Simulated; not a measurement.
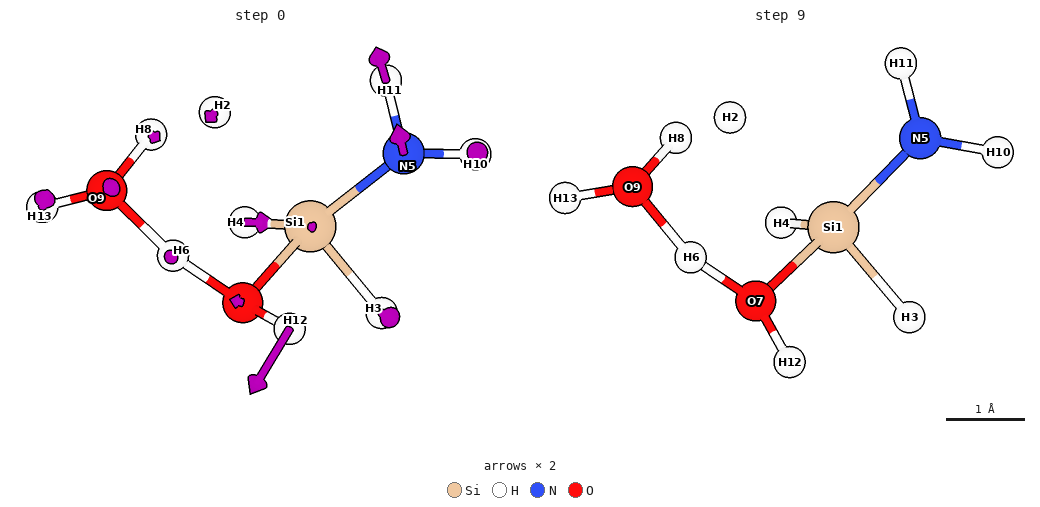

The structure of SiNH$_{9}$O$_{2}$ before (left) and after (right) a constrained relaxation, at one scale. The purple arrows give the displacements, magnified 2 times.

The picture is a ball-and-stick view, seen at a tilt.

The reaction that was planned forms Si1–O7, H6–O9, H2–H8 and breaks Si1–H2, H6–O7, H8–O9 (atoms numbered from 1 in input order).

Computed with RKS PBE0-D4/def2-SVP. (held fixed: the distance between atoms 1 (Si) and 7 (O), the distance between atoms 6 (H) and 9 (O), the distance between atoms 2 (H) and 8 (H), the distance between atoms 1 (Si) and 2 (H), the distance between atoms 6 (H) and 7 (O), the distance between atoms 8 (H) and 9 (O), counting from 1; force threshold 0.04 eV/Å; at most 150 steps)

> What changed between the two?

H12 moves most after the best rigid fit: 0.61 Å. Largest moves by element: H 0.61 Å, N 0.25 Å, O 0.17 Å, Si 0.06 Å. Among the contacts that change: Si1–H4 1.456 → 1.490 Å, Si1–H3 1.495 → 1.524 Å, Si1–N5 1.729 → 1.713 Å, O7–H12 0.957 → 0.964 Å. Bond angles that change, for instance: H4–Si1–N5 140.1° → 126.1°, N5–Si1–O7 108.9° → 119.8°, H6–O7–H12 110.1° → 119.6°. After 8 accepted moves (9 points after the start) the energy has fallen by 4.26 kcal/mol. The largest force component left free by the constraints goes from 0.61 to 0.028 eV/Å. The line search rejected the trial step at point 4 of the run, counted from 0. The forces were under the threshold at step 7 (counted from 0), but the run went on from there. The run took 8.5 s on 8 threads of Arm Neoverse V2, on a shared host.
